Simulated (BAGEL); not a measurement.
# C3H4N (SMILES C=[C]N=C): UHF/6-311+G(d,p) (density fitting with qzvpp-jkfit)

Aim: the energy change on altering one bond length of C3H4N at UHF/6-311+G** (density fitting with qzvpp-jkfit), from 2 runs. 

The results are computed with BAGEL 1.2.2.

## Step 1: Starting point

C3H4N: 8 atoms, total charge 0, spin state doublet. SMILES: `C=[C]N=C`. The shape is that of a GFN2-xTB optimisation.

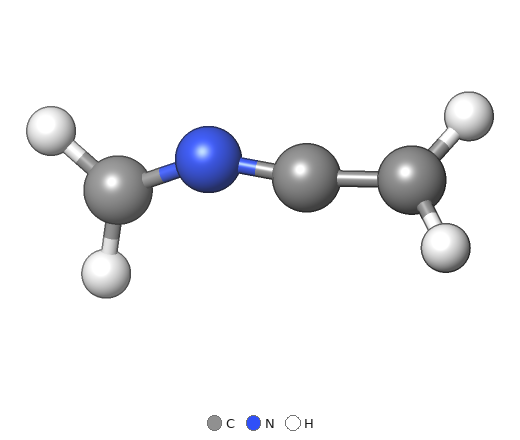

Viewed from a chosen angle; carbon grey, nitrogen blue, hydrogen white.

## Step 2: A single-point energy at UHF/6-311+G(d,p) (density fitting with qzvpp-jkfit)

hf.json

```json
{ "bagel" : [

{
  "title" : "molecule",
  "basis" : "6-311+gss.json",
  "df_basis" : "qzvpp-jkfit",
  "angstrom" : true,
  "geometry" : [
    { "atom" : "C", "xyz" : [      -0.778330,       1.673740,       0.180220 ] },
    { "atom" : "C", "xyz" : [      -0.148190,       0.535730,       0.076800 ] },
    { "atom" : "N", "xyz" : [       0.587260,      -0.434030,       0.105650 ] },
    { "atom" : "C", "xyz" : [       0.750530,      -1.689640,      -0.177580 ] },
    { "atom" : "H", "xyz" : [      -1.051710,       2.085680,       1.137680 ] },
    { "atom" : "H", "xyz" : [      -1.082710,       2.225250,      -0.693690 ] },
    { "atom" : "H", "xyz" : [       0.145860,      -2.199330,      -0.912050 ] },
    { "atom" : "H", "xyz" : [       1.577290,      -2.197400,       0.282970 ] }
  ]
},

{ "title" : "uhf", "nopen" : 1 },

{ "title" : "print", "file" : "orbitals.molden", "orbitals" : true }

]}
```

The basis set 6-311+G** is read from a file made from the Basis Set Exchange's data (not shown).

Run with:

```
BAGEL_NUM_THREADS=1 BAGEL hf.json > hf.out
```

Output:

```text
* using 1 threads per process

  ===============================================================
  ===============================================================

  *** Geometry ***

  { "atom" : "C", "xyz" : [     -1.470831,      3.162910,      0.340566 ] },
  { "atom" : "C", "xyz" : [     -0.280039,      1.012383,      0.145131 ] },
  { "atom" : "N", "xyz" : [      1.109761,     -0.820198,      0.199650 ] },
  { "atom" : "C", "xyz" : [      1.418296,     -3.192957,     -0.335578 ] },
  { "atom" : "H", "xyz" : [     -1.987444,      3.941364,      2.149904 ] },
  { "atom" : "H", "xyz" : [     -2.046025,      4.205113,     -1.310884 ] },
  { "atom" : "H", "xyz" : [      0.275635,     -4.156131,     -1.723525 ] },
  { "atom" : "H", "xyz" : [      2.980646,     -4.152484,      0.534736 ] },

  Number of auxiliary basis functions:      374

  Since a DF basis is specified, we compute 2- and 3-index integrals:
    o Being stored without compression. Storage requirement is 0.038 GB

  Number of basis functions:      112
  Number of electrons      :       29

    * METHOD: MOLECULE                             0.15

  *** Open-shell HF ***

  === Nuclear Repulsion ===
    98.5975716833

      * DIIS with orbital gradients will be used.

  === UHF iteration (6-311+gss.json) ===
      0       -170.04299420          0.04584613           0.10
      1       -170.23871546          0.02783155           0.10
      2       -170.27974092          0.01863417           0.10
      3       -170.31013691          0.00226837           0.10
      4       -170.31193738          0.00092048           0.10
      5       -170.31298889          0.00043530           0.10
      6       -170.31350170          0.00027187           0.10
      7       -170.31381803          0.00019745           0.10
      8       -170.31402354          0.00013189           0.10
      9       -170.31414163          0.00009273           0.10
     10       -170.31421778          0.00005190           0.10
     11       -170.31424700          0.00002904           0.10
     12       -170.31425803          0.00002016           0.10
     13       -170.31426310          0.00001363           0.10
     14       -170.31426824          0.00001102           0.10
     15       -170.31427334          0.00000787           0.10
     16       -170.31427602          0.00000614           0.10
     17       -170.31427752          0.00000512           0.10
     18       -170.31427898          0.00000360           0.10
     19       -170.31427932          0.00000211           0.10
     20       -170.31427940          0.00000158           0.10
     21       -170.31427942          0.00000110           0.10
     22       -170.31427942          0.00000070           0.10
     23       -170.31427942          0.00000055           0.10
     24       -170.31427942          0.00000040           0.10
     25       -170.31427943          0.00000031           0.10
     26       -170.31427943          0.00000029           0.10
     27       -170.31427943          0.00000026           0.10
     28       -170.31427944          0.00000017           0.10
     29       -170.31427944          0.00000011           0.10
     30       -170.31427944          0.00000008           0.10
     31       -170.31427944          0.00000004           0.10
     32       -170.31427944          0.00000003           0.10
     33       -170.31427944          0.00000002           0.10
     34       -170.31427944          0.00000001           0.10
    * SCF iteration converged.

    * S^2 (UHF) is 0.8628

    * Permanent dipole moment:
           (    0.067027,     0.456524,     0.166167) a.u.

    * METHOD: UHF                                  3.61

    * METHOD: PRINT                                0.02

  ===============================================================
```

It took 4.2 s on 1 thread of Arm Neoverse V2, shared host; peak memory 0.12 GiB.

## Step 3: The distorted shape, same level

input.json

```json
{ "bagel" : [

{
  "title" : "molecule",
  "basis" : "6-311+gss.json",
  "df_basis" : "qzvpp-jkfit",
  "angstrom" : true,
  "geometry" : [
    { "atom" : "C", "xyz" : [   -1.093403,    2.242751,    0.231931 ] },
    { "atom" : "C", "xyz" : [   -0.148190,    0.535730,    0.076800 ] },
    { "atom" : "N", "xyz" : [    0.587260,   -0.434030,    0.105650 ] },
    { "atom" : "C", "xyz" : [    0.750530,   -1.689640,   -0.177580 ] },
    { "atom" : "H", "xyz" : [   -1.366783,    2.654691,    1.189391 ] },
    { "atom" : "H", "xyz" : [   -1.397783,    2.794261,   -0.641979 ] },
    { "atom" : "H", "xyz" : [    0.145860,   -2.199330,   -0.912050 ] },
    { "atom" : "H", "xyz" : [    1.577290,   -2.197400,    0.282970 ] }
  ]
},
{ "title" : "uhf", "nopen" : 1 },
{ "title" : "print", "file" : "orbitals.molden", "orbitals" : true }

]}
```

The basis set 6-311+G** is read from a file made from the Basis Set Exchange's data (not shown).

Run with:

```
BAGEL_NUM_THREADS=1 BAGEL input.json > input.out
```

Output:

```text
* using 1 threads per process

  ===============================================================
  ===============================================================

  *** Geometry ***

  { "atom" : "C", "xyz" : [     -2.066232,      4.238185,      0.438286 ] },
  { "atom" : "C", "xyz" : [     -0.280039,      1.012383,      0.145131 ] },
  { "atom" : "N", "xyz" : [      1.109761,     -0.820198,      0.199650 ] },
  { "atom" : "C", "xyz" : [      1.418296,     -3.192957,     -0.335578 ] },
  { "atom" : "H", "xyz" : [     -2.582846,      5.016639,      2.247623 ] },
  { "atom" : "H", "xyz" : [     -2.641427,      5.280388,     -1.213164 ] },
  { "atom" : "H", "xyz" : [      0.275635,     -4.156131,     -1.723525 ] },
  { "atom" : "H", "xyz" : [      2.980646,     -4.152484,      0.534736 ] },

  Number of auxiliary basis functions:      374

  Since a DF basis is specified, we compute 2- and 3-index integrals:
    o Being stored without compression. Storage requirement is 0.038 GB

  Number of basis functions:      112
  Number of electrons      :       29

    * METHOD: MOLECULE                             0.15

  *** Open-shell HF ***

  === Nuclear Repulsion ===
    89.6626528126

      * DIIS with orbital gradients will be used.

  === UHF iteration (6-311+gss.json) ===
      0       -169.80004478          0.05210258           0.10
      1       -169.89483532          0.05194613           0.10
      2       -169.89944190          0.05023837           0.10
      3       -170.13292433          0.00322602           0.10
      4       -170.14017624          0.00140609           0.10
      5       -170.14368049          0.00104352           0.10
      6       -170.14620383          0.00078925           0.10
      7       -170.14831123          0.00068346           0.10
      8       -170.15041413          0.00053710           0.10
      9       -170.15239453          0.00035116           0.10
     10       -170.15335919          0.00018482           0.10
     11       -170.15341780          0.00012584           0.10
     12       -170.15350618          0.00010307           0.10
     13       -170.15352603          0.00007164           0.10
     14       -170.15354965          0.00004620           0.10
     15       -170.15356042          0.00003349           0.10
     16       -170.15356742          0.00002623           0.10
     17       -170.15357191          0.00002020           0.10
     18       -170.15357600          0.00001361           0.10
     19       -170.15357772          0.00001115           0.10
     20       -170.15357835          0.00001027           0.10
     21       -170.15357890          0.00001038           0.10
     22       -170.15357919          0.00001036           0.10
     23       -170.15357916          0.00001034           0.10
     24       -170.15357930          0.00001022           0.10
     25       -170.15357982          0.00000974           0.10
     26       -170.15358090          0.00000961           0.10
     27       -170.15358157          0.00000948           0.10
     28       -170.15358255          0.00000943           0.10
     29       -170.15358590          0.00000923           0.10
     30       -170.15358727          0.00000882           0.10
     31       -170.15359331          0.00000725           0.10
     32       -170.15359775          0.00000445           0.10
     33       -170.15359897          0.00000349           0.10
     34       -170.15359856          0.00000469           0.10
     35       -170.15359922          0.00000315           0.10
     36       -170.15359986          0.00000253           0.10
     37       -170.15360035          0.00000182           0.10
     38       -170.15360049          0.00000134           0.10
     39       -170.15360055          0.00000110           0.10
     40       -170.15360057          0.00000066           0.10
     41       -170.15360057          0.00000055           0.10
     42       -170.15360057          0.00000047           0.10
     43       -170.15360056          0.00000044           0.10
     44       -170.15360056          0.00000044           0.10
     45       -170.15360056          0.00000043           0.10
     46       -170.15360056          0.00000043           0.10
     47       -170.15360056          0.00000042           0.10
     48       -170.15360057          0.00000040           0.10
     49       -170.15360057          0.00000036           0.10
     50       -170.15360058          0.00000028           0.10
     51       -170.15360058          0.00000017           0.10
     52       -170.15360058          0.00000013           0.10
     53       -170.15360058          0.00000011           0.10
     54       -170.15360058          0.00000008           0.10
     55       -170.15360058          0.00000006           0.10
     56       -170.15360058          0.00000005           0.10
     57       -170.15360058          0.00000003           0.10
     58       -170.15360058          0.00000002           0.10
     59       -170.15360058          0.00000001           0.10
     60       -170.15360058          0.00000001           0.10
    * SCF iteration converged.

    * S^2 (UHF) is 1.3967

    * Permanent dipole moment:
           (    0.496943,    -0.494430,     0.065254) a.u.

    * METHOD: UHF                                  6.27

    * METHOD: PRINT                                0.02

  ===============================================================
```

Wall time 6.6 s (1 thread of Arm Neoverse V2, shared host); peak memory 0.12 GiB.

## Step 4: Results

At UHF/6-311+G** (density fitting with qzvpp-jkfit):

| quantity | value |
| --- | --- |
| first shape: total energy | -170.31428 Eh |
| first shape: dipole moment | 1.25 D |
| first shape: ⟨S²⟩ | 0.863 |
| distorted shape: total energy | -170.15360 Eh |
| distorted shape: dipole moment | 1.79 D |
| distorted shape: ⟨S²⟩ | 1.397 |
| energy change with the C1–C2 bond stretched from 1.305 to 1.957 Å | 4.372 eV |

What this shows: With the C1–C2 bond stretched from 1.305 to 1.957 Å the energy rises by 4.37 eV (101 kcal/mol). The first shape isn't relaxed at this level, so the change isn't measured from a minimum. ⟨S²⟩ (first shape) is 0.86 where a pure doublet has 0.75: the reference is spin-contaminated. ⟨S²⟩ (distorted shape) is 1.40 where a pure doublet has 0.75: the reference is spin-contaminated.
